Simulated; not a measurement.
# Scatterers in a linear Ti chain, part 2 of 7

Which defect blocks the current most, and in which spin?

DFT PBEsol, plane waves, PAW; relaxation of a chain's period (the session's first sound run).

So far, absolute moment (μB): step 2 (relaxation of atoms and period) 3.04.

### 3. Bands of the perfect wire

This step: DFT PBEsol, plane waves, PAW; channels and complex bands of a perfect chain.

At the relaxed period the Bloch states of the perfect chain are found at each energy: those that move forward count the open channels, and those that decay describe how a disturbance dies away inside the wire itself. An energy step of 0.035 eV is under the 0.039 eV that the program asks for its thermal average at 300 K.

input.yaml reads:

```yaml
crystal:
  lattice:
    - [7.5, 0.0, 0.0]
    - [0.0, 7.5, 0.0]
    - [0.0, 0.0, 2.5853382601]
  atoms:
    - { symbol: Ti, position: [0.5, 0.5, 0.0], spin: 1.91 }
magnetization:
  spin_polarized: true
kpoints:
  mp_grid: { grid: [1, 1, 31] }
scf:
  occupations: { method: fermi_dirac, width: 0.05 }
hamiltonian:
  xc: pbesol
output:
  transmission:
    e_range: [-2, 2]
    de: 0.035
    kmesh: [1, 1]
    reduced_basis: true
    leads: [[0, 0]]
```

On the command line:

```
dft run input.yaml --threads 4 --pin off --max-ram 8192MiB --backend cpu --events-out ev --progress --plain --runs-dir out
```

Numbers of over 12 decimals in the logs are rounded to 6 here.

Log:

```text
[...]
Crystal: 1 atoms, lattice volume = 145.425 Å³
Basis set: ecut = 420 eV, 2857 PW (Γ)
Bands: 11, of which v1, the nominal top of the filled ones, is band 6 counted from 1 (5 counted from 0)
Symmetry: 16 space group operations
[...]
k-points: 16 of 31
[...]
Starting moments: Σ|m| = 1.91 μB on 1 of 1 site
[...]
SCF iter   1: F=—  HF=-2469.455933 eV  |F-HF|=—  |Δ(HF+E_count)|=         —  Δρ=1.63e-2 (↑1.01e-2 ↓1.63e-2)  dr2=1.59e0  dr2_m=6.99e-2  M=1.786 μB ∫|m|=1.786 μB  β_m=0.30  ethr=3.10e-3  ⟨swp⟩=5.2  Hψ=2110  notcnv=0
[...]
SCF iter  12: F=-2469.915056 eV  HF=-2469.915056 eV  |F-HF|=6.59e-11  |Δ(HF+E_count)|=  6.23e-10  Δρ=2.51e-7 (↑2.51e-7 ↓5.37e-8)  dr2=1.40e-10  dr2_m=2.28e-11  M=3.032 μB ∫|m|=3.032 μB  ethr=1.41e-11  ⟨swp⟩=1.9  Hψ=1126  notcnv=0
SCF 1 converged in 12 iterations: F = -2469.915056 eV  dr2 = 1.40e-10
[...]
the search or the solves at the SCF's close seem to have found levels that the self-consistency loop had missed (the run counts 3). By its estimate they hold under 1e-12 electrons; where the run keeps them, the occupations were computed again with them
transmission: 8 of 48 steps passed
transmission: 12 of 48 steps passed
[...]
transmission: 48 of 48 steps passed
SCF converged after 12 iterations
Magnetization: 3.0325 μB (7.5162 up, 4.4838 down)
Absolute magnetization: 3.0325 μB (∫|ρ↑−ρ↓|, with the PAW one-centre terms)
[...]
Per-site moments (μB) at R_I (Å): [(1.908486, 1.066452)]
Free energy (F): -2469.915056 eV
[...]
Internal energy: -2469.894007 eV  (E = F + TS)
E sigma→0 (E₀):  -2469.904532 eV
Entropy (-TS):   -0.021049 eV (-21.049 meV/atom)
Fermi energy:    -1.286432 eV
[...]
--- Band table (eV; the first three rows and the last of 32) ---
  k-point 0 ↑: bands = [... 2 lower, -35.2862, -34.6928, -4.7882, -2.6275, -1.7530, -1.7049, -0.4849, -0.4849, ... 1 higher]
  k-point 1 ↑: bands = [... 2 lower, -35.2850, -34.7035, -4.7493, -2.6062, -1.7433, -1.6957, -0.5285, -0.5285, ... 1 higher]
  k-point 2 ↑: bands = [... 2 lower, -35.2813, -34.7352, -4.6335, -2.5425, -1.7145, -1.6683, -0.6479, -0.6479, ... 1 higher]
  k-point 15 ↓: bands = [... 2 lower, -33.3082, -33.3082, -0.9623, -0.9623, 1.1544, 1.1559, 1.4975, 2.5720, ... 1 higher]
--- Transmission ---
  basis      : 497 plane waves across, 4 finite elements along
  points     : 1, standing for a mesh of 1 x 1
  filling    : by the input's occupations and mesh, since the crystals that have channels conduct as metals do. If one of these is a semiconductor, that mesh has misplaced its level
  energies   : 115 from -2.000000 to 1.990000 eV about the Fermi level, 0.035000 eV apart; the leads are filled to 0.000000 eV, and channels, transmission and decay are at -0.005000 eV
  crystal 0  : Ti1, at the sites [0, 0], period 2.5853 Å: whole cells are its period
    offset         : up to 0.0000 Å between an atom of the period and one for which it stands
    filled         : 0.6 meV over the level at which it is neutral
    channels       : 6.000000e0 up, 1.000000e0 down
    conductance    : 4.8211e14 S/m² at 300 K; may be off by some 0.0 % by where its bands' edges are placed, 0.0 % from the distance to neutral
```

The job ended after 7.9 s (4 threads of AMD EPYC 9R45, shared host; peak memory 0.59 GiB; 27 s of CPU time).

This step gave:

| Quantity | Value |
| --- | --- |
| energy at zero smearing | -2469.9045 eV |
| total moment | 3.032 μB |
| absolute moment | 3.032 μB |
| channels at the energy nearest the Fermi level, spin up | 6 |
| channels at the energy nearest the Fermi level, spin down | 1 |
| conductance of the lead as this run defines it | 3.500 G₀ |
| band gap | 0 eV |

Open channels of the lead against energy, zero at the Fermi level:

```
energy (eV)  spin up  spin down
    -2.0000        1          0
    -1.7550        1          1
    -1.5100        3          1
    -1.2650        4          1
    -0.9850        4          1
    -0.7400        4          1
    -0.4950        4          1
    -0.2500        6          1
    -0.0050        6          1
     0.2400        6          1
     0.4850        6          4
     0.7650        4          4
     1.0100        2          4
     1.2550        1          4
     1.5000        1          6
     1.7450        1          6
```

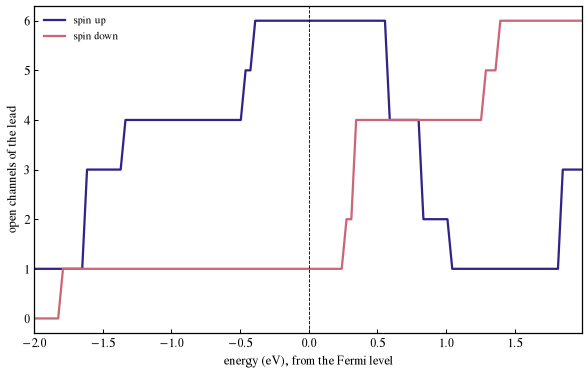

Open channels of the lead against energy.

Spin up; the slowest values at each energy, most degenerate partners merged, listed up to 1.5 1/Å. Im kz of the slowest decaying states against energy, zero at the Fermi level:

```
energy (eV)  decay 1 (Å⁻¹)  decay 2 (Å⁻¹)  decay 3 (Å⁻¹)  decay 4 (Å⁻¹)
     -2.000          0.333          0.434          0.861          0.894
     -1.510          0.220          0.733          0.766           1.00
     -0.985          0.540          0.576          0.930           1.09
     -0.495          0.134          0.223          0.857           1.02
     -0.005          0.778          0.953           1.13           1.29
      0.485          0.692          0.878           1.06           1.24
      1.010          0.156          0.459          0.459          0.597
      1.500          0.194          0.224          0.528          0.621
```

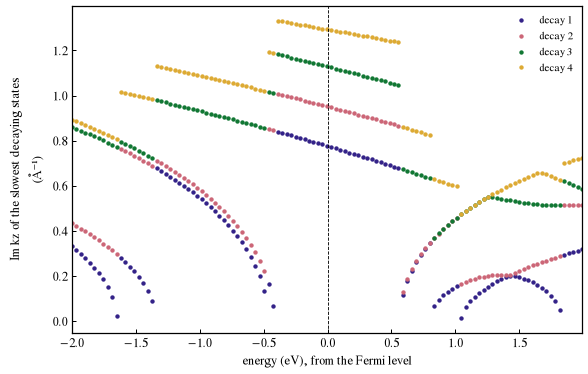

Im kz of the slowest decaying states against energy.

Spin down; the slowest values at each energy, most degenerate partners merged, listed up to 1.5 1/Å. The Im kz of the slowest decaying states by energy, zero at the Fermi level:

```
energy (eV)  decay 1 (Å⁻¹)  decay 2 (Å⁻¹)  decay 3 (Å⁻¹)  decay 4 (Å⁻¹)
     -2.000          0.184          0.759          0.812           1.11
     -1.510          0.671          0.732           1.04           1.11
     -0.985          0.561          0.630          0.955           1.02
     -0.495          0.437          0.508          0.864          0.929
     -0.005          0.259          0.328          0.755          0.819
      0.485          0.613          0.679          0.831          0.965
      1.010          0.375          0.455          0.733          0.886
      1.500          0.621          0.804           1.03           1.19
```

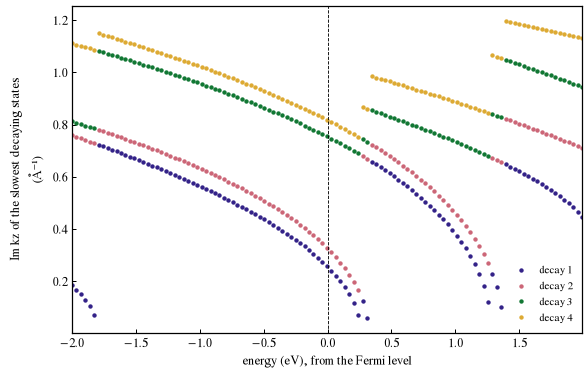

Im kz of the slowest decaying states, plotted against energy.

By hand: the program gives 4.8211 × 10^14 S/m² over the cell's cross-section of 56.25 Å² = 5.625 × 10^-19 m², so one cell conducts 2.712 × 10^-4 S. Divided by G0 = 2e²/h = 7.748 × 10^-5 S this is 3.50 G0, a resistance of 3.69 kΩ.

At the computed energy nearest the Fermi level there are 6 spin-up and 1 spin-down channels, and the thermal average gives 3.50 G₀.

### 4. Relaxing the junction, 14 atoms, cutoff 420 eV, PAW set soft 2

This step: DFT PBEsol, plane waves, PAW; relaxation of a junction in a chain, ends held.

System of this step: linear Ti chain, HH set into the chain. The cell holds 14 atoms: 12 Ti and 2 H. Its edges and angles: a = 7.500 Å, b = 7.500 Å, c = 32.527 Å, α = 90.0°, β = 90.0°, γ = 90.0°. Regions: held atoms, 7 atoms (7 Ti); free atoms, 7 atoms (5 Ti and 2 H). Vacuum lies along a and b. The structure's axis is c.

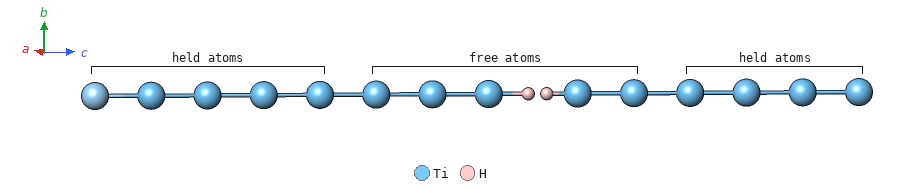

The cell of this step (titanium blue, hydrogen pink). Some periodic images of atoms are drawn too.

7 atoms at the defect are free to relax, while 7 stay where the perfect chain has them, so that the ends still repeat as a lead.

input.yaml reads:

```yaml
crystal:
  lattice:
    - [7.5, 0.0, 0.0]
    - [0.0, 7.5, 0.0]
    - [0.0, 0.0, 32.5270591218]
  atoms:
    - { symbol: Ti, position: [0.5, 0.5, 0.0], spin: 1.91 }
    - { symbol: Ti, position: [0.5, 0.5, 0.079482693], spin: 1.91 }
    - { symbol: Ti, position: [0.5, 0.5, 0.158965386], spin: 1.91 }
    - { symbol: Ti, position: [0.5, 0.5, 0.23844808], spin: 1.91 }
    - { symbol: Ti, position: [0.5, 0.5, 0.317930773], spin: 1.91 }
    - { symbol: Ti, position: [0.5, 0.5, 0.397413466], spin: 1.91 }
    - { symbol: Ti, position: [0.5, 0.5, 0.476896159], spin: 1.91 }
    - { symbol: Ti, position: [0.5, 0.5, 0.602586534], spin: 1.91 }
    - { symbol: Ti, position: [0.5, 0.5, 0.682069227], spin: 1.91 }
    - { symbol: Ti, position: [0.5, 0.5, 0.76155192], spin: 1.91 }
    - { symbol: Ti, position: [0.5, 0.5, 0.841034614], spin: 1.91 }
    - { symbol: Ti, position: [0.5, 0.5, 0.920517307], spin: 1.91 }
    - { symbol: H, position: [0.5, 0.5, 0.532680483] }
    - { symbol: H, position: [0.5, 0.5, 0.558812572] }
magnetization:
  spin_polarized: true
kpoints:
  mp_grid: { grid: [1, 1, 2] }
scf:
  occupations: { method: fermi_dirac, width: 0.05 }
hamiltonian:
  xc: pbesol
relax:
  constraints: [{ sites: [0, 1, 2, 3, 9, 10, 11] }]
  f_tol: 0.03
  max_steps: 40
```

Log:

```text
[...]
Crystal: 14 atoms, lattice volume = 1829.647 Å³
Basis set: ecut = 420 eV, 35765 PW (Γ), exchange–correlation on 108×108×450 points (8 copies of the dense FFT grid, shifted against one another)
Bands: 102, of which v1, the nominal top of the filled ones, is band 73 counted from 1 (72 counted from 0)
Symmetry: 8 space group operations
[...]
k-points: 2
[...]
Starting moments: Σ|m| = 22.92 μB on 12 of 14 sites
[...]
SCF iter   1: F=—  HF=-29660.283896 eV  |F-HF|=—  |Δ(HF+E_count)|=         —  Δρ=1.39e-2 (↑1.28e-2 ↓1.39e-2)  dr2=2.63e1  dr2_m=1.32e-1  M=23.957 μB ∫|m|=23.970 μB  β_m=0.30  ethr=3.10e-3  ⟨swp⟩=8.0  Hψ=1616  notcnv=0
[...]
SCF iter  18: F=-29667.897958 eV  HF=-29667.897965 eV  |F-HF|=7.24e-6  |Δ(HF+E_count)|=   3.73e-6  Δρ=1.71e-5 (↑1.71e-5 ↓1.79e-6)  dr2=8.75e-6  dr2_m=1.30e-6  M=36.330 μB ∫|m|=36.334 μB  ethr=8.54e-9  ⟨swp⟩=2.5  Hψ=1168  notcnv=0
SCF 1 converged in 18 iterations: F = -29667.897958 eV  dr2 = 8.75e-6
[...]
relax step   1: F+E_penalty+E_count = -29667.89795811 eV  Δ(F+E_penalty+E_count) = +0.000e0 eV  max|allowed force component| = 5.993e0 eV/Å  Δτ_max = 0.0000 Å  (18 SCF iters, dr2 threshold 2.25e-5 eV, accepted)
[...]
Starting moments: Σ|m| = 22.92 μB on 12 of 14 sites; this step starts from the density that it was given
[...]
SCF iter  11: F=-29668.871647 eV  HF=-29668.871694 eV  |F-HF|=4.73e-5  |Δ(HF+E_count)|=   1.54e-5  Δρ=4.09e-5 (↑4.09e-5 ↓5.74e-6)  dr2=5.44e-5  dr2_m=7.68e-6  M=36.332 μB ∫|m|=36.334 μB  ethr=1.80e-8  ⟨swp⟩=2.8  Hψ=1423  notcnv=0
SCF 2 converged in 11 iterations: F = -29668.871647 eV  dr2 = 5.44e-5
relax step   2: F+E_penalty+E_count = -29668.87164681 eV  Δ(F+E_penalty+E_count) = -9.737e-1 eV  max|allowed force component| = 3.039e0 eV/Å  Δτ_max = 0.1975 Å  (11 SCF iters, dr2 threshold 1.00e-4 eV, accepted)
[...]
SCF iter  36: F=-29670.013584 eV  HF=-29670.013636 eV  |F-HF|=5.18e-5  |Δ(HF+E_count)|=   3.17e-6  Δρ=2.56e-5 (↑2.56e-5 ↓1.55e-5)  dr2=5.77e-5  dr2_m=3.25e-6  M=25.072 μB ∫|m|=25.759 μB  ethr=2.32e-8  ⟨swp⟩=2.5  Hψ=1241  notcnv=0
SCF 3 converged in 36 iterations: F = -29670.013584 eV  dr2 = 5.77e-5
[...]
relax step   3: F+E_penalty+E_count = -29670.01358400 eV  Δ(F+E_penalty+E_count) = -1.142e0 eV  max|allowed force component| = 2.704e0 eV/Å  Δτ_max = 0.2000 Å  (36 SCF iters, dr2 threshold 1.00e-4 eV, accepted)
[... from here on, the SCF cycles and remarks between the steps are left out ...]
relax step   4: F+E_penalty+E_count = -29671.55864779 eV  Δ(F+E_penalty+E_count) = -1.545e0 eV  max|allowed force component| = 1.386e0 eV/Å  Δτ_max = 0.1974 Å  (26 SCF iters, dr2 threshold 1.00e-4 eV, accepted)
relax step   5: F+E_penalty+E_count = -29671.29967240 eV  Δ(F+E_penalty+E_count) = +2.590e-1 eV  max|allowed force component| = 4.454e0 eV/Å  Δτ_max = 0.1947 Å  (31 SCF iters, dr2 threshold 1.00e-4 eV, rejected (line search))
relax step   6: F+E_penalty+E_count = -29671.68175473 eV  Δ(F+E_penalty+E_count) = -1.231e-1 eV  max|allowed force component| = 5.153e-1 eV/Å  Δτ_max = 0.0948 Å  (28 SCF iters, accepted)
relax step   7: F+E_penalty+E_count = -29671.72636692 eV  Δ(F+E_penalty+E_count) = -4.461e-2 eV  max|allowed force component| = 2.056e-1 eV/Å  Δτ_max = 0.0973 Å  (10 SCF iters, dr2 threshold 3.67e-5 eV, accepted)
relax step   8: F+E_penalty+E_count = -29671.74458685 eV  Δ(F+E_penalty+E_count) = -1.822e-2 eV  max|allowed force component| = 1.710e-1 eV/Å  Δτ_max = 0.1164 Å  (11 SCF iters, dr2 threshold 5.85e-6 eV, accepted)
relax step   9: F+E_penalty+E_count = -29671.74725673 eV  Δ(F+E_penalty+E_count) = -2.670e-3 eV  max|allowed force component| = 1.053e-1 eV/Å  Δτ_max = 0.0289 Å  (12 SCF iters, dr2 threshold 4.66e-6 eV, accepted)
relax step  10: F+E_penalty+E_count = -29671.75061592 eV  Δ(F+E_penalty+E_count) = -3.359e-3 eV  max|allowed force component| = 4.077e-2 eV/Å  Δτ_max = 0.0266 Å  (10 SCF iters, dr2 threshold 4.21e-6 eV, accepted)
SCF iter   1: F=—  HF=-29671.745933 eV  |F-HF|=—  |Δ(HF+E_count)|=         —  Δρ=4.63e-4 (↑4.63e-4 ↓3.18e-4)  dr2=3.00e-2  dr2_m=7.09e-4  M=24.855 μB ∫|m|=24.900 μB  β_m=0.65  ethr=1.11e-4  ⟨swp⟩=2.0  Hψ=649  notcnv=0  defer=19
[...]
SCF iter  12: F=-29671.751426 eV  HF=-29671.751426 eV  |F-HF|=8.12e-8  |Δ(HF+E_count)|=   9.62e-8  Δρ=1.11e-6 (↑1.11e-6 ↓4.14e-7)  dr2=8.94e-8  dr2_m=5.09e-9  M=24.864 μB ∫|m|=24.903 μB  ethr=6.22e-11  ⟨swp⟩=2.5  Hψ=1243  notcnv=0
SCF 11 converged in 12 iterations: F = -29671.751426 eV  dr2 = 8.94e-8
relax step  11: F+E_penalty+E_count = -29671.75142585 eV  Δ(F+E_penalty+E_count) = -8.099e-4 eV  max|allowed force component| = 1.657e-2 eV/Å  Δτ_max = 0.0146 Å  (12 SCF iters, accepted)
NSCF: frozen V_eff on 2 k-points
the band table was solved once a step of the walk had ended and its energy, with any forces and stress, was formed, with the checks that follow a solve (2127 applications of the Hamiltonian). They found nothing against the state; the energy, forces and stress were not computed again (output.eigenvalues in the input reference)
SCF converged after 12 iterations
Magnetization: 24.8642 μB (85.4321 up, 60.5679 down)
Absolute magnetization: 24.8970 μB (∫|ρ↑−ρ↓|, with the PAW one-centre terms)
[...]
Per-site moments (μB) at R_I (Å): [(1.902828, 1.066452), (1.904226, 1.066452), (1.911435, 1.066452), (1.746199, 0.980881), (1.693294, 0.980881), (0.119761, 0.772604), (0.141398, 0.772604), (0.125329, 0.773035), (0.122453, 0.773035), (1.825184, 1.066452), (1.893311, 1.066452), (1.916864, 1.066452), (3.2356255055937e-7, 0.437939), (0.00041538, 0.437939)]
Free energy (F): -29671.751426 eV
[...]
Internal energy: -29671.574452 eV  (E = F + TS)
E sigma→0 (E₀):  -29671.662939 eV
Entropy (-TS):   -0.176974 eV (-12.641 meV/atom)
Fermi energy:    -1.383306 eV
[...]
--- Forces (eV/Å), atoms counted from 1 ---
  atom   1  Ti     0.00000000     0.00000000     0.18664839
  atom   2  Ti     0.00000000     0.00000000    -0.13081665
  atom   3  Ti     0.00000000     0.00000000    -0.47251367
  atom   4  Ti     0.00000000     0.00000000     0.66971684
  atom   5  Ti     0.00000000     0.00000000    -0.00892219
  atom   6  Ti    -0.00000000     0.00000000     0.00111770
  atom   7  Ti     0.00000000     0.00000000    -0.00267218
  atom   8  Ti    -0.00000000     0.00000000     0.00207426
  atom   9  Ti     0.00000000     0.00000000     0.00258348
  atom  10  Ti    -0.00000000     0.00000000     0.56472286
  atom  11  Ti    -0.00000000     0.00000000    -0.97912900
  atom  12  Ti     0.00000000     0.00000000     0.16527632
  atom  13  H     -0.00000000     0.00000000    -0.01483708
  atom  14  H      0.00000000     0.00000000     0.01656839
  max |Σ_I F_I| component: 1.83e-4 eV/Å
--- Band table (eV) ---
  k-point 0 ↑: bands = [... 69 lower, -2.1859, -2.1427, -2.1427, -1.9049, -1.8330, -1.7906, -1.7554, -1.7142, ... 25 higher]
  k-point 1 ↑: bands = [... 69 lower, -2.1472, -2.1472, -1.9830, -1.9466, -1.9049, -1.8330, -1.7907, -1.7554, ... 25 higher]
  k-point 0 ↓: bands = [... 69 lower, -0.9500, -0.9496, -0.6972, -0.6972, -0.6863, -0.6233, -0.3372, -0.3372, ... 25 higher]
  k-point 1 ↓: bands = [... 69 lower, -0.9561, -0.9496, -0.8465, -0.6969, -0.6969, -0.5944, -0.3377, -0.3377, ... 25 higher]
--- Relaxed structure (11 steps of the walk, 10 accepted, 0 SCFs on fresh bases) ---
  F+E_penalty+E_count = -29671.75142585 eV   max|allowed force component| = 1.657e-2 eV/Å
  atoms:
    - { symbol: Ti, position: [0.5, 0.5, 0.0] }
    - { symbol: Ti, position: [0.5, 0.5, 0.079482693] }
    - { symbol: Ti, position: [0.5, 0.5, 0.158965386] }
    - { symbol: Ti, position: [0.5, 0.5, 0.23844808] }
    - { symbol: Ti, position: [0.5, 0.5, 0.311553] }
    - { symbol: Ti, position: [0.5, 0.5, 0.403615] }
    - { symbol: Ti, position: [0.5, 0.5, 0.461197] }
    - { symbol: Ti, position: [0.5, 0.5, 0.612567] }
    - { symbol: Ti, position: [0.5, 0.5, 0.670181] }
    - { symbol: Ti, position: [0.5, 0.5, 0.76155192] }
    - { symbol: Ti, position: [0.5, 0.5, 0.841034614] }
    - { symbol: Ti, position: [0.5, 0.5, 0.920517307] }
    - { symbol: H, position: [0.5, 0.5, 0.520571] }
    - { symbol: H, position: [0.5, 0.5, 0.553211] }
```

Run time: 1.7 min. Hardware: 4 threads; peak memory 3.5 GiB; 6.3 min of CPU time.

Step by step:

```csv
step,energy less that of the first step (eV),largest force component (eV/Å)
1,0.0000,5.9935
2,-0.9737,3.0395
3,-2.1156,2.7043
4,-3.6607,1.3858
5,-3.4017,4.4537
6,-3.7838,0.5153
7,-3.8284,0.2056
8,-3.8466,0.1710
9,-3.8493,0.1053
10,-3.8527,0.0408
11,-3.8535,0.0166
```

Relaxation step 5 was tried and not accepted.

Forces are held to the 8 operations that the run works with; a distortion that breaks them can't arise in this run.

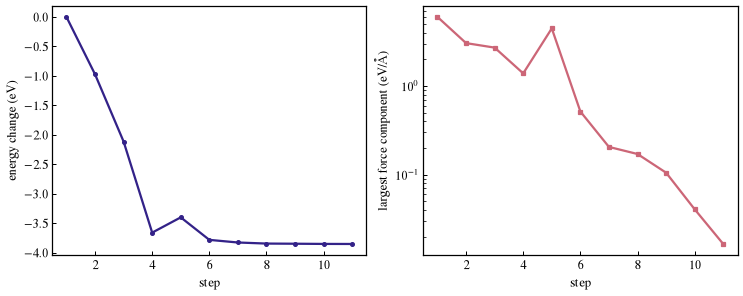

Energy and largest force along the relaxation.

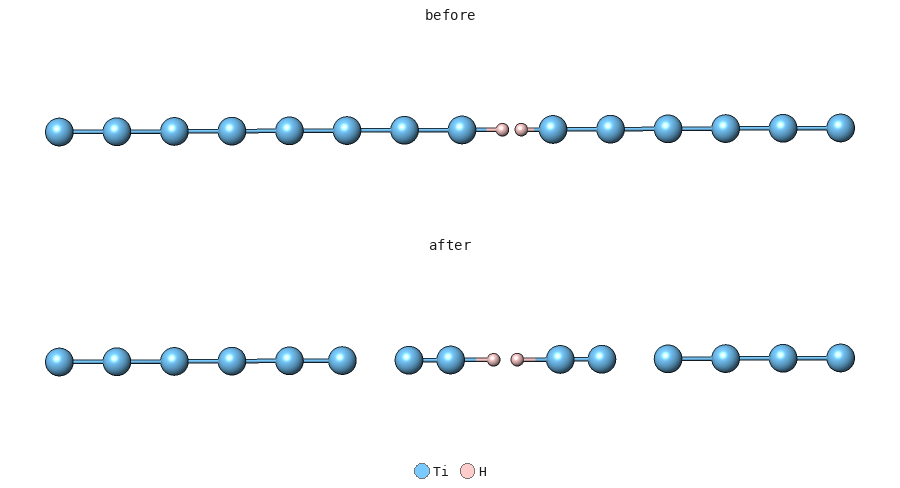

The structure before and after the relaxation, drawn at the same scale.

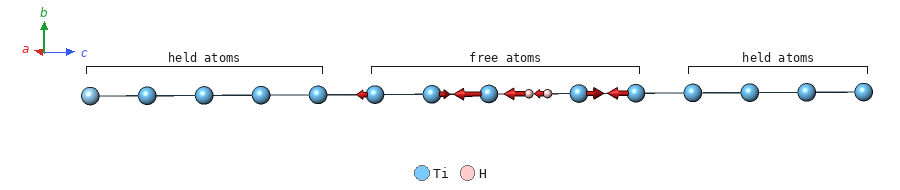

Displacements in the relaxation, exaggerated; the longest in the cell stands for 0.51 Å. Some periodic images of atoms are drawn too.

The atoms that moved most (Å):

```
atom     dx     dy      dz  length
 Ti7  0.000  0.000  -0.511   0.511
 H13  0.000  0.000  -0.394   0.394
 Ti9  0.000  0.000  -0.387   0.387
 Ti8  0.000  0.000   0.325   0.325
 Ti5  0.000  0.000  -0.207   0.207
 Ti6  0.000  0.000   0.202   0.202
 H14  0.000  0.000  -0.182   0.182
```

This step gave:

```
energy at zero smearing : -29671.6629 eV
total moment            : 24.86 μB
absolute moment         : 24.90 μB
```

Site moment by atom:

```
atom  site moment (μB)
 Ti1              1.90
 Ti2              1.90
 Ti3              1.91
 Ti4              1.75
 Ti5              1.69
 Ti6              0.12
 Ti7              0.14
 Ti8              0.13
 Ti9              0.12
Ti10              1.83
Ti11              1.89
Ti12              1.92
 H13              0.00
 H14              0.00
```

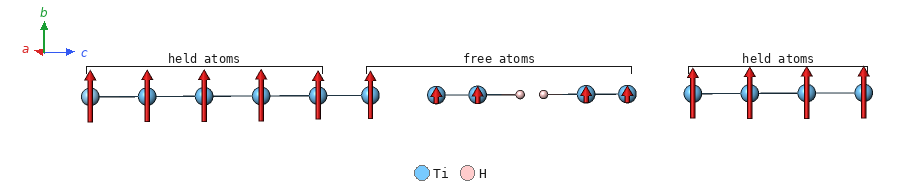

Site moment as arrows, the longest 1.92 μB. Up and down stand for the sign. Arrows give size and sign along the axis of quantisation, drawn up and down the page. Each arrow also spans its atom, so small moments look longer than they are. Some periodic images of atoms are drawn too.

The largest force component on a free atom ends at 0.017 eV/Å, under the limit of 0.03. The first H ends nearest to Ti at 1.93 Å. 1 atom of the wire itself, hydrogen apart, moved by over 0.45 Å, up to 0.51 Å.

(Part 2 of 7 ends here.)

[Logs are printed without paths, hosts, clocks, repeated set-up lines and the standing remarks that a program may print on its own settings, such as how far it seeks lower states.]

[Hosts, paths, dates, database ids (printed as entryN), source tags and the programs' standing remarks are cut or masked in the printed files.]
